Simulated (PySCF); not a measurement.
## Electronic structure of C₃H₁₀FGeN in real space

Input

```
{"job": {"kind": "uv", "xc": "PBE0", "basis": "def2-SVPD", "nstates": 8, "ntriplets": 3}, "charge": 0, "multiplicity": 1}
C      2.381758    -0.311160    -0.124047
N      1.053084    -0.873987     0.047105
Ge    -0.446630     0.002555    -0.497323
C     -1.981400    -1.178286    -0.136715
C     -0.733362     1.797224     0.394072
F     -0.899901     1.573167     1.747150
H      2.641951     0.433372     0.636417
H      2.428497     0.166768    -1.101884
H      3.125500    -1.109695    -0.093812
H      0.975993    -1.333399     0.945055
H     -0.201307     0.280432    -1.967535
H     -1.802040    -2.169187    -0.542905
H     -2.887152    -0.779819    -0.584333
H     -2.143278    -1.265721     0.934592
H      0.115831     2.475206     0.287479
H     -1.635141     2.301472     0.045273
```

Launched as:

```sh
OMP_NUM_THREADS=1 python probes_run.py task.json out
```

Geometry: GFN2-xTB.

Method: PBE0/def2-SVPD, SCF density, gas phase (PySCF 2.14.0).

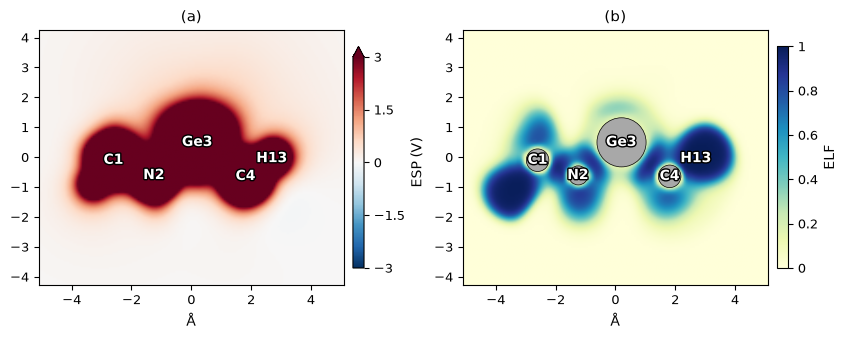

Figure 1. (a) electrostatic potential; (b) ELF on the plane of atoms N2, Ge3 and C4. Grey discs cover the atomic cores in the ELF map.

Q: What do the fields say about this system?

A: Atoms in the plane: C, N, Ge and H.
C–N (1.45 Å): the ELF peaks at about 0.95 between the atoms (a shared electron pair).
Ge–N (1.82 Å): the ELF peaks at about 0.90 in the valence shell of N, 0.6 Å from its nucleus, and is about 0.50 at the midpoint.
C–Ge (1.97 Å): the ELF peaks at about 0.95 in the valence shell of C, 0.7 Å from its nucleus, and is about 0.70 at the midpoint.
C–H (1.09 Å): the ELF climbs to about 1 towards the hydrogen, as it does in any bond to H; an ordinary covalent bond to hydrogen.
The potential has no marked negative region in this plane.

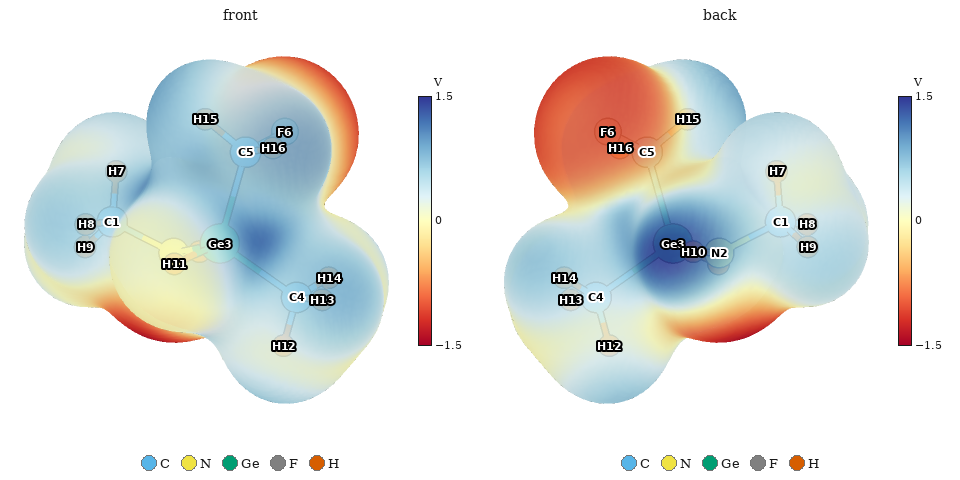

Figure 2. The molecular electrostatic potential painted on the density surface at 0.002 e/bohr³, seen from the front and from behind; the colour scale runs from red (negative) to blue (positive).

Q: Where is the surface potential most negative and most positive?

A: The most negative region (about −1.3 V) lies over N2, the most positive (about +1.4 V) over H10. N2 is a likely acceptor of a hydrogen bond.

Q: How polar is the molecule by this calculation?

A: Its dipole moment is 0.73 D.

Run time: the TDDFT PBE0/def2-SVPD run behind this (16 atoms in its input) took 94 s (wall time) on one thread of Arm Neoverse N1, with a peak memory of 0.9 GiB. The host was shared with other jobs, which can slow a run.
